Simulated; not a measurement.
# Single-point calculation, with input and output: AgB₃₂N₃₂ (part 1 of 2)

System: AgB₃₂N₃₂ (defect cell, 65 atoms in the cell).
Method: DFT, HSE06, PAW, plane waves (unnamed code).

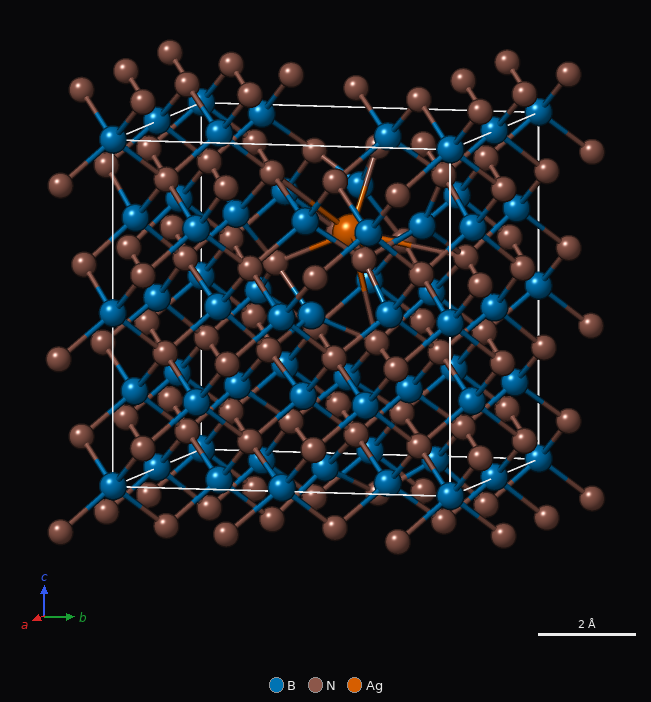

*The input geometry (ball-and-stick view of the cell of the calculation, seen slightly off an axis; bonded neighbours outside the cell are drawn too). An atom can appear more than once, as a periodic image.*

Input file
```yaml
crystal:
  lattice:
    - [7.211591, 0.000000, 0.000000]
    - [0.000000, 7.211591, 0.000000]
    - [0.000000, 0.000000, 7.211591]
  atoms:
    - { symbol: B, position: [0.999769, 0.001070, 0.001175] }
    - { symbol: B, position: [0.003988, 0.001494, 0.500594] }
    - { symbol: B, position: [0.994932, 0.500184, 0.009985] }
    - { symbol: B, position: [0.998665, 0.499133, 0.501826] }
    - { symbol: B, position: [0.500171, 0.000292, 0.001880] }
    - { symbol: B, position: [0.503220, 0.001047, 0.491587] }
    - { symbol: B, position: [0.491056, 0.495885, 0.013967], spin: 0.091 }
    - { symbol: B, position: [0.476107, 0.451907, 0.450402], spin: 0.091 }
    - { symbol: B, position: [0.248952, 0.244907, 0.001324] }
    - { symbol: B, position: [0.241783, 0.233188, 0.490657] }
    - { symbol: B, position: [0.241085, 0.756850, 0.016473] }
    - { symbol: B, position: [0.249706, 0.749266, 0.500639] }
    - { symbol: B, position: [0.749318, 0.249958, 0.999535] }
    - { symbol: B, position: [0.754204, 0.247960, 0.499332] }
    - { symbol: B, position: [0.751035, 0.750503, 0.004528] }
    - { symbol: B, position: [0.765786, 0.758315, 0.492735] }
    - { symbol: B, position: [0.250221, 0.995171, 0.248045] }
    - { symbol: B, position: [0.251530, 0.000799, 0.750316] }
    - { symbol: B, position: [0.241341, 0.495894, 0.247982] }
    - { symbol: B, position: [0.200619, 0.524392, 0.798195], spin: 0.091 }
    - { symbol: B, position: [0.750995, 0.999538, 0.248372] }
    - { symbol: B, position: [0.759744, 0.004611, 0.749511] }
    - { symbol: B, position: [0.751636, 0.499108, 0.248795] }
    - { symbol: B, position: [0.763660, 0.508639, 0.753859], spin: 0.091 }
    - { symbol: B, position: [0.998291, 0.248073, 0.249769] }
    - { symbol: B, position: [0.999177, 0.247750, 0.750525] }
    - { symbol: B, position: [0.997621, 0.748830, 0.254294] }
    - { symbol: B, position: [0.997846, 0.758035, 0.753661] }
    - { symbol: B, position: [0.499083, 0.238710, 0.244481] }
    - { symbol: B, position: [0.503503, 0.235389, 0.740570], spin: 0.091 }
    - { symbol: B, position: [0.500249, 0.747675, 0.248575] }
    - { symbol: B, position: [0.547231, 0.798872, 0.726252], spin: 0.091 }
    - { symbol: N, position: [0.124516, 0.122328, 0.126348] }
    - { symbol: N, position: [0.124100, 0.122550, 0.625492] }
    - { symbol: N, position: [0.114895, 0.625651, 0.135461] }
    - { symbol: N, position: [0.114267, 0.630433, 0.631872] }
    - { symbol: N, position: [0.626081, 0.122827, 0.123195] }
    - { symbol: N, position: [0.634648, 0.119699, 0.622619] }
    - { symbol: N, position: [0.624520, 0.623710, 0.126872] }
    - { symbol: N, position: [0.676804, 0.660520, 0.637867], spin: 0.091 }
    - { symbol: N, position: [0.372619, 0.365009, 0.130443] }
    - { symbol: N, position: [0.386897, 0.322846, 0.588510], spin: 0.091 }
    - { symbol: N, position: [0.375207, 0.875844, 0.127757] }
    - { symbol: N, position: [0.381060, 0.885510, 0.619889] }
    - { symbol: N, position: [0.872927, 0.373509, 0.126805] }
    - { symbol: N, position: [0.876566, 0.375594, 0.626493] }
    - { symbol: N, position: [0.876047, 0.875481, 0.127514] }
    - { symbol: N, position: [0.885138, 0.885191, 0.624527] }
    - { symbol: N, position: [0.374009, 0.114294, 0.364931] }
    - { symbol: N, position: [0.376117, 0.123441, 0.874350] }
    - { symbol: N, position: [0.369742, 0.618203, 0.364421] }
    - { symbol: N, position: [0.340792, 0.613182, 0.927313], spin: 0.091 }
    - { symbol: N, position: [0.877450, 0.123855, 0.374644] }
    - { symbol: N, position: [0.876849, 0.126995, 0.876303] }
    - { symbol: N, position: [0.877555, 0.624598, 0.374415] }
    - { symbol: N, position: [0.880048, 0.627489, 0.884978] }
    - { symbol: N, position: [0.121551, 0.371864, 0.375823] }
    - { symbol: N, position: [0.114332, 0.366157, 0.884101] }
    - { symbol: N, position: [0.126472, 0.873410, 0.376789] }
    - { symbol: N, position: [0.125768, 0.878478, 0.878092] }
    - { symbol: N, position: [0.634087, 0.366718, 0.364546] }
    - { symbol: N, position: [0.625188, 0.374550, 0.875392], spin: 0.091 }
    - { symbol: N, position: [0.627939, 0.874107, 0.371734] }
    - { symbol: N, position: [0.633377, 0.885733, 0.884201] }
    - { symbol: Ag, position: [0.439411, 0.559399, 0.688628], spin: 0.091 }
  symmetry: { detect: false }
kpoints:
  mp_grid: { grid: [1, 1, 1], shift: [0.25, 0.25, 0.25] }
hamiltonian:
  xc: hse06
magnetization:
  spin_polarized: true
scf:
  occupations: { method: fermi_dirac, width: 0.01 }
output:
  forces: true
  eigenvalues: true
  populations: true
  eigenstates: { kpoints: [[0.25, 0.25, 0.25]], e_range: [-6.0, 6.0], localisation: true }
```

Hardware: 1 × NVIDIA H100 80GB HBM3, 4 threads of AMD EPYC, 45 GiB of memory available, shared host.

Run as:
```bash
dft run in.yaml --threads 4 --pin off --max-ram 42750MiB --runs-dir r --events-out ev --progress --plain --backend cuda --devices 0, --max-vram 37GiB
```

The program's output
```
Pseudopotentials: kind: paw
Functional definition: HSE06
  parameter a = 0.25
  parameter omega = 0.11/bohr
  exchange = pbe_x - a*pbe_x_sr(omega) + a*exact_x_sr(omega)
  correlation = pbe_c
Crystal: 65 atoms, lattice volume = 375.054 Å³
Basis set: ecut = 420 eV, 7249 PW (Γ), exchange–correlation on 100×100×100 points (8 copies of the dense FFT grid, shifted against one another)
Bands: 204, of which v1, the nominal top of the filled ones, is band 138 counted from 1 (137 counted from 0)
Symmetry: 1 space group operations
k-points: 1
Non-local potential: B, projectors of the file, l = 0: 2, l = 1: 2, l = 2: 1
Non-local potential: N, projectors of the file, l = 0: 2, l = 1: 2, l = 2: 1
Non-local potential: Ag, projectors of the file, l = 0: 3, l = 1: 2, l = 2: 2, l = 3: 1
PAW form: soft (Blöchl's): semilocal exchange-correlation on the pseudo side does not see the compensation charge
PAW frozen core: B, regenerated for the run's functional, and the local potential with it (the file was generated under x = pbe(κ = 0.804, μ = 0.2195149727645171), c = pbe(β = 0.06672455060314922))
PAW frozen core: N, regenerated for the run's functional, and the local potential with it (the file was generated under x = pbe(κ = 0.804, μ = 0.2195149727645171), c = pbe(β = 0.06672455060314922))
PAW frozen core: Ag, regenerated for the run's functional, and the local potential with it (the file was generated under x = pbe(κ = 0.804, μ = 0.2195149727645171), c = pbe(β = 0.06672455060314922))
PAW one-centre angular grid: B, 110 points (default); XC on 64 Gauss nodes
PAW one-centre angular grid: N, 110 points (default); XC on 64 Gauss nodes
PAW one-centre angular grid: Ag, 590 points (default); XC on 96 Gauss nodes
Initial density: superposition of atomic densities (chi_scale 0.1, normalization cell, long waves kept (reshape's long-wave potential 0.40 eV rms))
Starting moments: Σ|m| = 1.001 μB on 11 of 65 sites
Initial wavefunctions: pseudopotential atomic-orbital guess
Functional: x = pbe(κ = 0.804, μ = 0.2195149727645171), c = pbe(β = 0.06672455060314922), warm-up for x = pbe(κ = 0.804, μ = 0.2195149727645171) + 0.25 (exact − pbe) at short range (hse, ω = 0.20786987370883472 Å⁻¹), c = pbe(β = 0.06672455060314922); HSE06 as pw.x's `hse` composes it (authors' and Libxc's form: `xc: wpbeh`)
iter 1 solved again at ethr=2.77e-2 eV; its pass at ethr=1.00e-1 eV (dr2=7.62e1 eV) is discarded
SCF iter   1: F=—  HF=-24945.624384 eV  |F-HF|=—  |Δ(HF+E_count)|=         —  Δρ=7.66e-2 (↑7.64e-2 ↓7.66e-2)  dr2=7.62e1  dr2_m=6.98e-2  M=0.979 μB ∫|m|=1.005 μB  β_m=0.30  ethr=2.77e-2  ⟨swp⟩=2.0  Hψ=2282  notcnv=0
preconditioner: auto → none  [insulator: Δε(μ)=0.091 eV  Ē_g=18.170 eV  σ=0.010 eV  W_gap=0.98  n_scr=92 (ndim 8)  ℏωp=31.3 eV  f_vac=0.000  D(μ)=2.09/eV (n_scr^D=6)]
SCF iter   2: F=—  HF=-24924.500150 eV  |F-HF|=—  |Δ(HF+E_count)|=    2.11e1  Δρ=3.93e-2 (↑3.92e-2 ↓3.93e-2)  dr2=1.57e1  dr2_m=3.16e-2  M=1.000 μB ∫|m|=1.028 μB  β_m=0.30  ethr=2.77e-2  ⟨swp⟩=4.5  Hψ=932  notcnv=0
SCF iter   3: F=—  HF=-24920.824967 eV  |F-HF|=—  |Δ(HF+E_count)|=    3.68e0  Δρ=2.01e-2 (↑1.98e-2 ↓2.01e-2)  dr2=3.01e0  dr2_m=1.66e-2  M=1.000 μB ∫|m|=1.038 μB  β_m=0.30  ethr=5.70e-3  ⟨swp⟩=3.0  Hψ=867  notcnv=0
SCF iter   4: F=—  HF=-24920.345317 eV  |F-HF|=—  |Δ(HF+E_count)|=   4.80e-1  Δρ=8.59e-3 (↑8.59e-3 ↓8.54e-3)  dr2=4.93e-1  dr2_m=9.32e-3  M=1.000 μB ∫|m|=1.049 μB  β_m=0.30  ethr=1.09e-3  ⟨swp⟩=5.5  Hψ=941  notcnv=0  defer=8
iter 5 solved again at ethr=8.23e-6 eV; its pass at ethr=1.79e-4 eV (dr2=2.26e-2 eV) is discarded
SCF iter   5: F=—  HF=-24920.326488 eV  |F-HF|=—  |Δ(HF+E_count)|=   1.88e-2  Δρ=2.23e-3 (↑2.08e-3 ↓2.23e-3)  dr2=2.31e-2  dr2_m=5.62e-3  M=1.000 μB ∫|m|=1.060 μB  β_m=0.30  ethr=8.23e-6  ⟨swp⟩=7.0  Hψ=1928  notcnv=0  defer=4
SCF iter   6: F=—  HF=-24920.329768 eV  |F-HF|=—  |Δ(HF+E_count)|=   3.28e-3  Δρ=1.51e-3 (↑1.51e-3 ↓1.50e-3)  dr2=7.76e-3  dr2_m=3.39e-3  M=1.000 μB ∫|m|=1.069 μB  β_m=0.30  ethr=8.23e-6  ⟨swp⟩=7.0  Hψ=1005  notcnv=0  defer=4
SCF iter   7: F=—  HF=-24920.333381 eV  |F-HF|=—  |Δ(HF+E_count)|=   3.61e-3  Δρ=8.45e-4 (↑8.45e-4 ↓8.25e-4)  dr2=1.28e-3  dr2_m=2.02e-3  M=1.000 μB ∫|m|=1.077 μB  β_m=0.30  ethr=2.82e-6  ⟨swp⟩=7.0  Hψ=1036  notcnv=0  defer=2
Mixer restart at iter 7: flushing history
spin-set hold released at iteration 7 (site moments contracting): the magnetisation degrees of freedom join the quasi-Newton model from the next iteration; the mixer history was flushed
SCF iter   8: F=—  HF=-24920.334885 eV  |F-HF|=—  |Δ(HF+E_count)|=   1.50e-3  Δρ=6.54e-4 (↑6.54e-4 ↓6.34e-4)  dr2=4.78e-4  dr2_m=1.25e-3  M=1.000 μB ∫|m|=1.084 μB  β_m=0.44  ethr=4.67e-7  ⟨swp⟩=6.0  Hψ=787  notcnv=0
SCF iter   9: F=—  HF=-24920.336239 eV  |F-HF|=—  |Δ(HF+E_count)|=   1.35e-3  Δρ=4.28e-4 (↑4.28e-4 ↓4.23e-4)  dr2=3.81e-4  dr2_m=5.56e-4  M=1.000 μB ∫|m|=1.091 μB  β_m=0.61  ethr=1.74e-7  ⟨swp⟩=5.0  Hψ=1052  notcnv=0
SCF iter  10: F=—  HF=-24920.337314 eV  |F-HF|=—  |Δ(HF+E_count)|=   1.08e-3  Δρ=1.11e-4 (↑1.11e-4 ↓6.87e-5)  dr2=2.08e-4  dr2_m=1.34e-5  M=1.000 μB ∫|m|=1.107 μB  β_m=0.51  ethr=1.39e-7  ⟨swp⟩=5.5  Hψ=1146  notcnv=0
SCF iter  11: F=—  HF=-24920.337290 eV  |F-HF|=—  |Δ(HF+E_count)|=   2.49e-5  Δρ=6.39e-5 (↑6.39e-5 ↓5.76e-5)  dr2=4.15e-5  dr2_m=8.40e-6  M=1.000 μB ∫|m|=1.108 μB  β_m=0.51  ethr=7.56e-8  ⟨swp⟩=3.0  Hψ=757  notcnv=0
SCF iter  12: F=-24920.337289 eV  HF=-24920.337291 eV  |F-HF|=2.44e-6  |Δ(HF+E_count)|=   1.74e-6  Δρ=3.41e-5 (↑2.28e-5 ↓3.41e-5)  dr2=5.25e-6  dr2_m=2.03e-6  M=1.000 μB ∫|m|=1.109 μB  ethr=1.51e-8  ⟨swp⟩=3.0  Hψ=714  notcnv=0
SCF 1 stopped early in 12 iterations: F = -24920.337289 eV  dr2 = 5.25e-6
  greatest PAW one-centre occupation: 1.000 electrons in one spin orbital (limit 2), on the Ag atom at site 64 (counted from 0), in its partial waves of l = 0
Initial density: handed on by an earlier stage of this run
Starting moments: Σ|m| = 1.001 μB on 11 of 65 sites; this step starts from the density that it was given
Initial wavefunctions: those handed on with the density
Functional: x = pbe(κ = 0.804, μ = 0.2195149727645171) + 0.25 (exact − pbe) at short range (hse, ω = 0.20786987370883472 Å⁻¹), c = pbe(β = 0.06672455060314922); HSE06 as pw.x's `hse` composes it (authors' and Libxc's form: `xc: wpbeh`)
Exchange kernel: α = 0.2500, screened, ω = 0.2079 Å⁻¹, Wigner–Seitz truncation, v(0) = 710.6192 eV·Å³, q-mesh 1×1×1, nearest image of the exchange supercell L = 7.21 Å, pair-density grid 36×36×36, without the augmentation charges, whose exchange is taken in its separable form (sized by the pseudopotential files, 50×50×50 at the most)
Frozen-core exchange: fock
SCF iter   1: F=—  HF=-24929.295849 eV  |F-HF|=—  |Δ(HF+E_count)|=         —  Δρ=4.83e-3 (↑4.73e-3 ↓4.83e-3)  dr2=2.05e-1  dr2_m=4.11e-4  M=1.000 μB ∫|m|=1.142 μB  β_m=0.30  ethr=1.91e-8  ⟨swp⟩=12.0  Hψ=2884  notcnv=0
preconditioner: auto → none  [insulator: Δε(μ)=1.114 eV  Ē_g=20.084 eV  σ=0.010 eV  W_gap=1.00  n_scr=92 (ndim 8)  ℏωp=31.3 eV  f_vac=0.000  D(μ)=0.00/eV (n_scr^D=0)]
SCF iter   2: F=—  HF=-24929.321084 eV  |F-HF|=—  |Δ(HF+E_count)|=   2.52e-2  Δρ=3.42e-3 (↑3.37e-3 ↓3.42e-3)  dr2=7.99e-2  dr2_m=3.97e-4  M=1.000 μB ∫|m|=1.151 μB  β_m=0.47  ethr=1.91e-8  ⟨swp⟩=6.0  Hψ=1950  notcnv=0
SCF iter   3: F=—  HF=-24929.287183 eV  |F-HF|=—  |Δ(HF+E_count)|=   3.39e-2  Δρ=1.08e-3 (↑1.08e-3 ↓1.03e-3)  dr2=7.13e-3  dr2_m=1.49e-4  M=1.000 μB ∫|m|=1.161 μB  β_m=0.50  ethr=1.91e-8  ⟨swp⟩=6.0  Hψ=1884  notcnv=0
SCF iter   4: F=—  HF=-24929.284826 eV  |F-HF|=—  |Δ(HF+E_count)|=   2.36e-3  Δρ=3.61e-4 (↑3.61e-4 ↓3.58e-4)  dr2=7.40e-4  dr2_m=4.64e-5  M=1.000 μB ∫|m|=1.163 μB  β_m=0.54  ethr=1.91e-8  ⟨swp⟩=6.0  Hψ=1587  notcnv=0
SCF iter   5: F=—  HF=-24929.284698 eV  |F-HF|=—  |Δ(HF+E_count)|=   1.27e-4  Δρ=1.22e-4 (↑1.10e-4 ↓1.22e-4)  dr2=1.55e-4  dr2_m=1.19e-5  M=1.000 μB ∫|m|=1.165 μB  β_m=0.52  ethr=1.91e-8  ⟨swp⟩=5.0  Hψ=1198  notcnv=0
SCF iter   6: F=-24929.284644 eV  HF=-24929.284653 eV  |F-HF|=8.44e-6  |Δ(HF+E_count)|=   4.57e-5  Δρ=5.67e-5 (↑5.67e-5 ↓5.39e-5)  dr2=1.95e-5  dr2_m=5.46e-6  M=1.000 μB ∫|m|=1.166 μB  ethr=1.91e-8  ⟨swp⟩=5.0  Hψ=859  notcnv=0
SCF 2 stopped early in 6 iterations: F = -24929.284644 eV  dr2 = 1.95e-5
  Residual-converged pass: ⟨swp⟩=3.0  Hψ=951  notcnv=0  max |occ|·‖R‖ = 5.9e-6 eV (tolerance 6.7e-6 eV)  dr2=1.94e-5  dr2_m=5.47e-6  dr2_onsite=1.40e-6  max |Δocc| = 0.0e0
  greatest PAW one-centre occupation: 1.001 electrons in one spin orbital (limit 2), on the Ag atom at site 64 (counted from 0), in its partial waves of l = 0
hybrid outer 1: dexx = +8.020e-2 eV, tail = 1.10e-4 eV
SCF iter   1: F=—  HF=-24929.283369 eV  |F-HF|=—  |Δ(HF+E_count)|=         —  Δρ=2.47e-5 (↑2.47e-5 ↓2.33e-5)  dr2=9.42e-6  dr2_m=7.71e-7  M=1.000 μB ∫|m|=1.166 μB  β_m=0.30  ethr=1.99e-7  ⟨swp⟩=7.0  Hψ=1002  notcnv=0
preconditioner: auto → none  [insulator: Δε(μ)=1.168 eV  Ē_g=20.074 eV  σ=0.010 eV  W_gap=1.00  n_scr=92 (ndim 8)  ℏωp=31.3 eV  f_vac=0.000  D(μ)=0.00/eV (n_scr^D=0)]
SCF iter   2: F=—  HF=-24929.283369 eV  |F-HF|=—  |Δ(HF+E_count)|=   9.73e-8  Δρ=1.77e-5 (↑1.77e-5 ↓1.61e-5)  dr2=1.08e-6  dr2_m=6.07e-7  M=1.000 μB ∫|m|=1.166 μB  β_m=0.34  ethr=3.27e-9  ⟨swp⟩=6.0  Hψ=861  notcnv=0
SCF iter   3: F=—  HF=-24929.283369 eV  |F-HF|=—  |Δ(HF+E_count)|=   5.84e-7  Δρ=1.31e-5 (↑1.31e-5 ↓1.06e-5)  dr2=4.82e-7  dr2_m=3.62e-7  M=1.000 μB ∫|m|=1.167 μB  β_m=0.53  ethr=3.61e-10  ⟨swp⟩=6.0  Hψ=995  notcnv=0  defer=1
SCF iter   4: F=—  HF=-24929.283370 eV  |F-HF|=—  |Δ(HF+E_count)|=   2.45e-7  Δρ=7.35e-6 (↑6.73e-6 ↓7.35e-6)  dr2=2.95e-7  dr2_m=1.20e-7  M=1.000 μB ∫|m|=1.167 μB  β_m=0.55  ethr=1.61e-10  ⟨swp⟩=6.0  Hψ=952  notcnv=0
SCF iter   5: F=—  HF=-24929.283370 eV  |F-HF|=—  |Δ(HF+E_count)|=   1.00e-7  Δρ=3.88e-6 (↑3.88e-6 ↓3.05e-6)  dr2=9.61e-8  dr2_m=2.68e-8  M=1.000 μB ∫|m|=1.167 μB  β_m=0.48  ethr=1.04e-10  ⟨swp⟩=7.0  Hψ=899  notcnv=0  defer=1
SCF iter   6: F=—  HF=-24929.283370 eV  |F-HF|=—  |Δ(HF+E_count)|=   6.32e-9  Δρ=1.52e-6 (↑1.52e-6 ↓1.06e-6)  dr2=1.05e-8  dr2_m=3.98e-9  M=1.000 μB ∫|m|=1.167 μB  β_m=0.52  ethr=3.31e-11  ⟨swp⟩=6.5  Hψ=1009  notcnv=0  defer=3
SCF iter   7: F=—  HF=-24929.283370 eV  |F-HF|=—  |Δ(HF+E_count)|=   2.08e-9  Δρ=5.84e-7 (↑5.84e-7 ↓5.50e-7)  dr2=1.47e-9  dr2_m=5.65e-10  M=1.000 μB ∫|m|=1.167 μB  β_m=0.60  ethr=8.10e-12 (applied; sched 3.51e-12)  ⟨swp⟩=6.5  Hψ=837  notcnv=0  defer=3
SCF iter   8: F=—  HF=-24929.283370 eV  |F-HF|=—  |Δ(HF+E_count)|=  6.08e-10  Δρ=2.82e-7 (↑2.82e-7 ↓2.31e-7)  dr2=7.48e-10  dr2_m=1.39e-10  M=1.000 μB ∫|m|=1.167 μB  β_m=0.55  ethr=6.55e-12 (applied; sched 1.00e-12)  ⟨swp⟩=3.5  Hψ=687  notcnv=0
SCF iter   9: F=-24929.283370 eV  HF=-24929.283370 eV  |F-HF|=1.35e-10  |Δ(HF+E_count)|=  4.37e-11  Δρ=1.36e-7 (↑1.36e-7 ↓1.04e-7)  dr2=1.83e-10  dr2_m=2.44e-11  M=1.000 μB ∫|m|=1.167 μB  ethr=6.59e-12 (applied; sched 1.00e-12)  ⟨swp⟩=3.5  Hψ=690  notcnv=0
SCF 3 converged in 9 iterations: F = -24929.283370 eV  dr2 = 1.83e-10
  Residual-converged pass: ⟨swp⟩=3.0  Hψ=712  notcnv=0  max |occ|·‖R‖ = 2.1e-7 eV (tolerance 2.7e-7 eV)  dr2=1.97e-10  dr2_m=2.60e-11  dr2_onsite=1.02e-11  max |Δocc| = 0.0e0
```

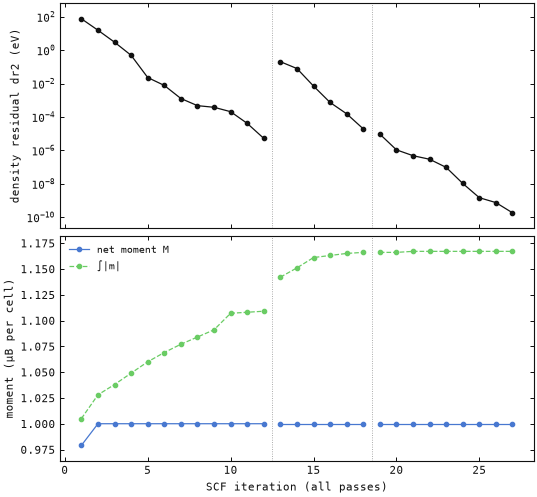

*Convergence of the self-consistent field: density residual dr2 and magnetic moment against the SCF iteration. The run starts with a semilocal functional; after that each stretch between dotted lines is one SCF of the hybrid functional between two exact rebuilds of the exchange operator by the outer loop. Early passes are stopped at a loose threshold.*

The passes take 12, 6 and 9 iterations. The net moment stays at 1.0 μB per cell.

Run time: the HSE06 single point behind this (65 atoms in its input) took 33 s on one NVIDIA H100 GPU, with 4 threads of AMD EPYC 7R13. The machine was shared, and the unnamed code was a development build.
